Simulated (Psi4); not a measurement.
Geometry relaxation, with input and output: SiO2 (part 1 of 4)

The run: geometry relaxation of SiO2. Method and program: PBE/cc-pVTZ, RKS (Psi4 1.11).

The geometry comes from this level: PBE0-D4/def2-TZVP.

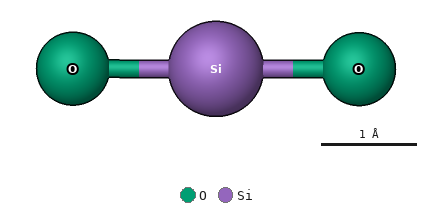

The starting structure (ball-and-stick view, seen on its broad side). Bond lengths as drawn: O–Si 1.51 Å.

Input (job.in)
```
memory 1600 mb

molecule geom {
  0 1
  O      1.31851861     2.32360724     0.98031432
  Si    -0.00001890     0.00000000     0.00000000
  O     -1.31851861    -2.32362614    -0.98031432
  units au
  symmetry c1
}

set {
  basis                cc-pVTZ
  puream               true
  scf_type             pk
  dft_radial_points    25
  dft_spherical_points 50
  g_convergence        gau_tight
  geom_maxiter         50
}

e = optimize("pbe")
print_variables()
```

Launch command:
```bash
psi4 -i job.in -o job.out -n 1
```

Log
```
Psi4 1.11 release

gradient() will perform analytic gradient computation.

   => Loading Basis Set <=

    Name: CC-PVTZ
    Role: ORBITAL
    Keyword: BASIS

         ---------------------------------------------------------
                                   SCF
                              RKS Reference
                        1 Threads,   1525 MiB Core
         ---------------------------------------------------------

  ==> Geometry <==

    Molecular point group: c1
    Full point group: C_inf_v

    Geometry (in Bohr), charge = 0, multiplicity = 1:

       Center              X                  Y                   Z               Mass
    ------------   -----------------  -----------------  -----------------  -----------------
         O           -0.000011256917    -0.000000203753     2.845822337489    15.994914619570
         SI          -0.000011256917    -0.000000203753    -0.000000555288    27.976926534650
         O            0.000030946547     0.000000560141    -2.845821366227    15.994914619570

  Running in c1 symmetry.

  Rotational constants: A = ************  B =      0.23236  C =      0.23236 [cm^-1]
  Rotational constants: A = ************  B =   6966.06612  C =   6966.06612 [MHz]
  Nuclear repulsion =   89.956439058073471

  Charge       = 0
  Multiplicity = 1
  Electrons    = 30
  Nalpha       = 15
  Nbeta        = 15

  ==> Algorithm <==

  SCF Algorithm Type is PK.
  DIIS enabled.
  MOM disabled.
  Fractional occupation disabled.
  Guess Type is SAD.
  Energy threshold   = 1.00e-08
  Density threshold  = 1.00e-08
  Integral threshold = 1.00e-12

  ==> Primary Basis <==

  Basis Set: CC-PVTZ
    Blend: CC-PVTZ
    Number of shells: 32
    Number of basis functions: 94
    Number of Cartesian functions: 109
    Spherical Harmonics?: true
    Max angular momentum: 3

  ==> DFT Potential <==

   => LibXC <=

    Version 7.1.2

   => Composite Functional: PBE <=

    PBE GGA Exchange-Correlation Functional

    Deriv               =              1
    GGA                 =           TRUE
    Meta                =          FALSE

    Exchange Hybrid     =          FALSE
    MP2 Hybrid          =          FALSE

   => Exchange Functionals <=

    1.0000     XC_GGA_X_PBE

   => Correlation Functionals <=

    1.0000     XC_GGA_C_PBE

   => LibXC Density Thresholds  <==

    XC_GGA_C_PBE:  1.00E-12
    XC_GGA_X_PBE:  1.00E-15

   => Molecular Quadrature <=

    Radial Scheme          =       TREUTLER
    Pruning Scheme         =           NONE
    Nuclear Scheme         =       TREUTLER

    Blocking Scheme        =         OCTREE
    BS radius alpha        =              1
    Pruning alpha          =              1
    Radial Points          =             25
    Spherical Points       =             50
    Total Points           =           3662
    Total Blocks           =             42
    Max Points             =            235
    Max Functions          =             94
    Weights Tolerance      =       1.00E-15

  ==> Integral Setup <==

  Using in-core PK algorithm.
   Calculation information:
      Number of atoms:                   3
      Number of AO shells:              32
      Number of primitives:            112
      Number of atomic orbitals:       109
      Number of basis functions:        94

      Integral cutoff                 1.00e-12
      Number of threads:                 1

  Performing in-core PK
  Using 19940690 doubles for integral storage.
  We computed 133531 shell quartets total.
  Whereas there are 139656 unique shell quartets.

  ==> DiskJK: Disk-Based J/K Matrices <==

    J tasked:                  Yes
    K tasked:                   No
    wK tasked:                  No
    Memory [MiB]:             1134
    Schwarz Cutoff:          1E-12

  Cached 100.0% of DFT collocation blocks in 0.009 [GiB].

  Minimum eigenvalue in the overlap matrix is 2.9759498217E-03.
  Reciprocal condition number of the overlap matrix is 7.4879546173E-04.
    Using symmetric orthogonalization.

  ==> Pre-Iterations <==

  SCF Guess: Superposition of Atomic Densities via on-the-fly atomic UHF (no occupation information).

   -------------------------
    Irrep   Nso     Nmo
   -------------------------
     A         94      94
   -------------------------
    Total      94      94
   -------------------------

  ==> Iterations <==

                        Total Energy        Delta E     RMS |[F,P]|

   @RKS iter SAD:  -439.21833590600460   -4.39218e+02   0.00000e+00
   @RKS iter   1:  -439.19174762310337    2.65883e-02   1.28149e-02 ADIIS/DIIS
   @RKS iter   2:  -436.08144845732238    3.11030e+00   2.85244e-02 ADIIS/DIIS
   @RKS iter   3:  -439.70986727204286   -3.62842e+00   2.05923e-03 ADIIS/DIIS
   @RKS iter   4:  -439.72144622886498   -1.15790e-02   1.01865e-03 ADIIS/DIIS
   @RKS iter   5:  -439.72484916414163   -3.40294e-03   3.28624e-04 ADIIS/DIIS
   @RKS iter   6:  -439.72522900437048   -3.79840e-04   7.46718e-05 DIIS
   @RKS iter   7:  -439.72524734420023   -1.83398e-05   1.24397e-05 DIIS
   @RKS iter   8:  -439.72524750628043   -1.62080e-07   9.81504e-06 DIIS
   @RKS iter   9:  -439.72524784511427   -3.38834e-07   1.27347e-06 DIIS
   @RKS iter  10:  -439.72524785089115   -5.77688e-09   4.39221e-08 DIIS
   @RKS iter  11:  -439.72524785090053   -9.37916e-12   2.96487e-09 DIIS
  Energy and wave function converged.

  ==> Post-Iterations <==

   Electrons on quadrature grid:
      Ntotal   =   29.9985399336 ; deviation = -1.460e-03

    Orbital Energies [Eh]
    ---------------------

    Doubly Occupied:

       1A    -65.502637     2A    -18.780535     3A    -18.780532
       4A     -5.131125     5A     -3.543609     6A     -3.543609
       7A     -3.534532     8A     -0.911006     9A     -0.887471
      10A     -0.419994    11A     -0.353073    12A     -0.341927
      13A     -0.341927    14A     -0.303444    15A     -0.303444

    Virtual:

      16A     -0.154871    17A     -0.054048    18A     -0.054048
      19A      0.112119    20A      0.162112    21A      0.162113
      22A      0.162345    23A      0.200918    24A      0.200918
      25A      0.355704    26A      0.355704    27A      0.423887
      28A      0.485632    29A      0.564240    30A      0.621484
      31A      0.621484    32A      0.639200    33A      0.639200
      34A      0.730161    35A      0.835495    36A      0.837863
      37A      0.876949    38A      0.883601    39A      0.925554
      40A      0.925554    41A      0.956756    42A      0.956756
      43A      1.058338    44A      1.115166    45A      1.167328
      46A      1.167328    47A      1.381734    48A      1.454634
      49A      1.463841    50A      1.698436    51A      1.724694
      52A      1.816627    53A      1.915129    54A      1.915129
      55A      1.964044    56A      1.964044    57A      1.992376
      58A      2.240635    59A      2.393869    60A      2.393869
      61A      2.848845    62A      3.096871    63A      3.600501
      64A      3.600501    65A      3.877946    66A      3.877946
      67A      4.538728    68A      4.674623    69A      4.920623
      70A      4.991230    71A      4.991230    72A      5.003473
      73A      5.003473    74A      5.028872    75A      5.030030
      76A      5.098892    77A      5.098892    78A      5.145721
      79A      5.178544    80A      5.178544    81A      5.325662
      82A      5.361692    83A      6.095375    84A      6.101744
      85A      6.203094    86A      6.206052    87A      6.453985
      88A      6.453985    89A      6.607265    90A      6.736081
      91A      6.736081    92A      6.788320    93A      8.695742
      94A     10.341153

    Final Occupation by Irrep:
              A
    DOCC [    15 ]
    NA   [    15 ]
    NB   [    15 ]

  @RKS Final Energy:  -439.72524785090053

   => Energetics <=

    Nuclear Repulsion Energy =             89.9564390580734710
    One-Electron Energy =                -787.1296515938875018
    Two-Electron Energy =                 295.2392767641219393
    DFT Exchange-Correlation Energy =     -37.7913120792084172
    Empirical Dispersion Energy =           0.0000000000000000
    VV10 Nonlocal Energy =                  0.0000000000000000
    Total Energy =                       -439.7252478509005300

Computation Completed

Properties will be evaluated at   0.000000,   0.000000,   0.000000 [a0]

Properties computed using the SCF density matrix

 Multipole Moments:

 ------------------------------------------------------------------------------------
     Multipole            Electronic (a.u.)      Nuclear  (a.u.)        Total (a.u.)
 ------------------------------------------------------------------------------------

 L = 1.  Multiply by 2.5417464519 to convert [e a0] to [Debye]
 Dipole X            :         -0.0000202           -0.0000001           -0.0000203
 Dipole Y            :         -0.0000004           -0.0000000           -0.0000004
 Dipole Z            :         -0.0000011           -0.0000000           -0.0000011
 Magnitude           :                                                    0.0000203

 ------------------------------------------------------------------------------------

	total time  =          5 seconds =       0.08 minutes

         ------------------------------------------------------------
                                   SCF GRAD
         ------------------------------------------------------------

  ==> Geometry <==

    Molecular point group: c1
    Full point group: C_inf_v

    Geometry (in Bohr), charge = 0, multiplicity = 1:

       Center              X                  Y                   Z               Mass
    ------------   -----------------  -----------------  -----------------  -----------------
         O           -0.000011256917    -0.000000203753     2.845822337489    15.994914619570
         SI          -0.000011256917    -0.000000203753    -0.000000555288    27.976926534650
         O            0.000030946547     0.000000560141    -2.845821366227    15.994914619570

  Nuclear repulsion =   89.956439058073471

  ==> Basis Set <==

  Basis Set: CC-PVTZ
    Blend: CC-PVTZ
    Number of shells: 32
    Number of basis functions: 94
    Number of Cartesian functions: 109
    Spherical Harmonics?: true
    Max angular momentum: 3

  ==> DirectJKGrad: Integral-Direct SCF Gradients <==

    Gradient:                    1
    J tasked:                  Yes
    K tasked:                   No
    wK tasked:                  No
    Integrals threads:           1
    Schwarz Cutoff:          1E-12

   => Molecular Quadrature <=

    Radial Scheme          =       TREUTLER
    Pruning Scheme         =           NONE
    Nuclear Scheme         =       TREUTLER

    Blocking Scheme        =         OCTREE
    BS radius alpha        =              1
    Pruning alpha          =              1
    Radial Points          =             25
    Spherical Points       =             50
    Total Points           =           3662
    Total Blocks           =             42
    Max Points             =            235
    Max Functions          =             94
    Weights Tolerance      =       1.00E-15

  -Total Gradient:
     Atom            X                  Y                   Z
    ------   -----------------  -----------------  -----------------
       1        0.000000325917     0.000000005899    -0.030582294135
       2       -0.000000597696    -0.000000010819    -0.000001313693
       3       -0.000000127640    -0.000000002310     0.030583700069

	total time  =         15 seconds =       0.25 minutes

    			-----------------------------------------

    			 OPTKING 3.0: for geometry optimizations

    			        with contributions from

    			-----------------------------------------

	                            ===> Fragment 1 <==

	 Z (Atomic Numbers)          Masses                          Geom
	       8.000000            15.994915         -0.00001126 -0.00000020  2.84582234
	      14.000000            27.976927         -0.00001126 -0.00000020 -0.00000056
	       8.000000            15.994915          0.00003095  0.00000056 -2.84582137

	 - Coordinate -           - BOHR/RAD -       - ANG/DEG -
	 R(1,2)           =         2.845823           1.505945
	 R(2,3)           =         2.845821           1.505944
	 L(1,2,3)         =         3.141578         179.999150
	 l(1,2,3)         =         3.141593         180.000000

	        --- Internal Coordinate Step in ANG or DEG, aJ/ANG or AJ/DEG ---
	-------------------------------------------------------------------------------
	           Coordinate      Previous         Force          Change          New
	           ----------      --------        ------          ------        ------
	               R(1,2)       1.50594        0.25196        0.02158       1.52753
	               R(2,3)       1.50594        0.25197        0.02158       1.52753
	             L(1,2,3)     179.99915        0.00000        0.00030     179.99945
	             l(1,2,3)     180.00000        0.00000        0.00000     180.00000
	-------------------------------------------------------------------------------

	                                 ==> Convergence Check <==

	Measures of convergence in internal coordinates in au.

	Criteria marked as inactive (o), active & met (*), and active & unmet ( ).

	----------------------------------------------------------------------------------------------~
	   Step    Total Energy     Delta E     Max Force     RMS Force      Max Disp      RMS Disp   ~
	----------------------------------------------------------------------------------------------~
	  Convergence Criteria              o    1.50e-05 *    1.00e-05 *    6.00e-05 *    4.00e-05 *~
	----------------------------------------------------------------------------------------------~
	     1    -439.72524785   -4.40e+02 o    3.06e-02      2.16e-02      4.08e-02      2.88e-02    ~
	----------------------------------------------------------------------------------------------

Next Geometry in Ang
	Fragment 1 (Ang)

	    O  -0.0000073808  -0.0000001336   1.5275252902
	   Si  -0.0000034291  -0.0000000621  -0.0000000114
	    O   0.0000152724   0.0000002764  -1.5275250586

    Structure for next step:
    Molecular point group: c1
    Full point group: C_inf_v

    Geometry (in Bohr), charge = 0, multiplicity = 1:

    O           -0.000007435818     0.000000000006     2.886604341519
    SI          -0.000007435818     0.000000000006    -0.000000128188
    O            0.000020441911    -0.000000000016    -2.886604117304

gradient() will perform analytic gradient computation.

  ==> Geometry <==

    Molecular point group: c1
    Full point group: C_inf_v

    Geometry (in Bohr), charge = 0, multiplicity = 1:

       Center              X                  Y                   Z               Mass
    ------------   -----------------  -----------------  -----------------  -----------------
         O           -0.000007435818     0.000000000006     2.886604341519    15.994914619570
         SI          -0.000007435818     0.000000000006    -0.000000128188    27.976926534650
         O            0.000020441911    -0.000000000016    -2.886604117304    15.994914619570

  Running in c1 symmetry.

  Rotational constants: A = ************  B =      0.22584  C =      0.22584 [cm^-1]
  Rotational constants: A = ************  B =   6770.62132  C =   6770.62132 [MHz]
  Nuclear repulsion =   88.685520995930347

  Charge       = 0
  Multiplicity = 1
  Electrons    = 30
  Nalpha       = 15
  Nbeta        = 15

  ==> Algorithm <==

  SCF Algorithm Type is PK.
  DIIS enabled.
  MOM disabled.
  Fractional occupation disabled.
  Guess Type is READ.
  Energy threshold   = 1.00e-08
  Density threshold  = 1.00e-08
  Integral threshold = 1.00e-12

   => Molecular Quadrature <=

    Radial Scheme          =       TREUTLER
    Pruning Scheme         =           NONE
    Nuclear Scheme         =       TREUTLER

    Blocking Scheme        =         OCTREE
    BS radius alpha        =              1
    Pruning alpha          =              1
    Radial Points          =             25
    Spherical Points       =             50
    Total Points           =           3656
    Total Blocks           =             43
    Max Points             =            211
    Max Functions          =             94
    Weights Tolerance      =       1.00E-15

   => Loading Basis Set <=

    Name: CC-PVTZ
    Role: ORBITAL
    Keyword: BASIS

  Reading orbitals from file scr/job.geom.45651.180.npy, no projection.

  ==> Integral Setup <==

  Using in-core PK algorithm.
   Calculation information:
      Number of atoms:                   3
      Number of AO shells:              32
      Number of primitives:            112
      Number of atomic orbitals:       109
      Number of basis functions:        94

      Integral cutoff                 1.00e-12
      Number of threads:                 1

  Performing in-core PK
  Using 19940690 doubles for integral storage.
  We computed 133321 shell quartets total.
  Whereas there are 139656 unique shell quartets.

  ==> DiskJK: Disk-Based J/K Matrices <==

    J tasked:                  Yes
    K tasked:                   No
    wK tasked:                  No
    Memory [MiB]:             1134
    Schwarz Cutoff:          1E-12

  Cached 100.0% of DFT collocation blocks in 0.009 [GiB].

  Minimum eigenvalue in the overlap matrix is 3.1201760958E-03.
  Reciprocal condition number of the overlap matrix is 7.9066746892E-04.
    Using symmetric orthogonalization.

  ==> Pre-Iterations <==

  SCF Guess: Orbitals guess was supplied from a previous computation.

   -------------------------------------------------------
    Irrep   Nso     Nmo     Nalpha   Nbeta   Ndocc  Nsocc
   -------------------------------------------------------
     A         94      94      15      15      15       0
   -------------------------------------------------------
    Total      94      94      15      15      15       0
   -------------------------------------------------------

  ==> Iterations <==
```

Timing: the Psi4 run behind this (3 atoms in its input) took 1.8 min (wall time) on one thread of Intel Xeon at 2.7 GHz. The host was shared with other jobs, which can slow a run.
